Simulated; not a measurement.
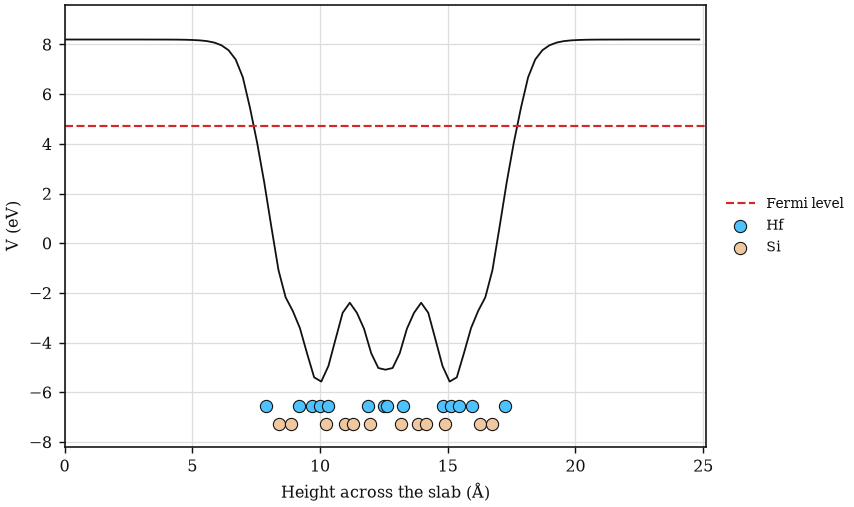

Plane-averaged electrostatic potential energy of an electron across the slab; circles at the bottom mark the heights of the atoms (positions after relaxation).

Calculation on a (201) slab cut from HfSi (Pnma), of composition Hf₇Si₆ (not the bulk's), ended by Hf planes, 26 atoms in the cell.

DFT PBEsol, scalar-relativistic, plane waves, PAW, no spin polarisation, 9×3×1 k mesh, 420 eV cutoff.

**Read off the work function of each face.**

The work function is 3.49 eV, the same on both faces. The two vacuum levels agree, so the slab has no net dipole along its normal.

**How thick are slab and vacuum?**

The outermost atoms are 9.4 Å apart, which leaves 15.8 Å of vacuum in a cell 25.1 Å high.

Spin-orbit coupling is left out, which matters for Hf.

Cost: the PBEsol relaxation behind this (26 atoms in its input) took 20 min (wall time) on 8 threads of Arm Neoverse V2, with a peak memory of 9.9 GiB. The host was shared, and the program was a development build.
